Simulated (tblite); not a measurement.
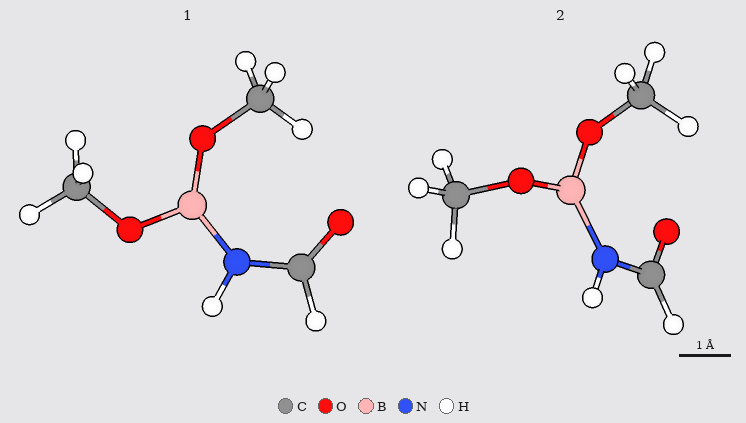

Two geometries of C$_{3}$H$_{8}$BNO$_{3}$, drawn at one scale. One is the start of a relaxation, the other its converged end. Style: ball-and-stick. Shown at a tilt.

Computed with GFN2-xTB geometry optimisation, gas phase (tblite 0.8.0). 

**Which geometry has the lower energy?**

Structure 1 is the relaxed one. After 103 geometry steps the energy has fallen by 1.908 eV. The largest moves after the best rigid fit, 1.35 Å, are those of O atoms. By element the largest moves are O 1.35 Å, H 1.23 Å, C 0.57 Å, B 0.34 Å, N 0.33 Å. Among the contacts that change: B–O 1.478 → 1.332 Å, B–O 1.468 → 1.364 Å, C–N 1.439 → 1.353 Å, B–N 1.531 → 1.474 Å. Among the angles between lasting bonds that change: C–O–B 109.3° → 131.7°, B–O–C 108.1° → 122.1°, O–B–N 120.4° → 131.8°. Among other motions, groups turn about C–O by about 100°, B–O by about 95°, B–O by about 90°.

The GFN2-xTB geometry optimisation behind this (16 atoms in its input) needed 0.48 s of wall time on one thread of Arm Neoverse V2, with a peak memory of 0.18 GiB. The host was shared, so the time is rough.
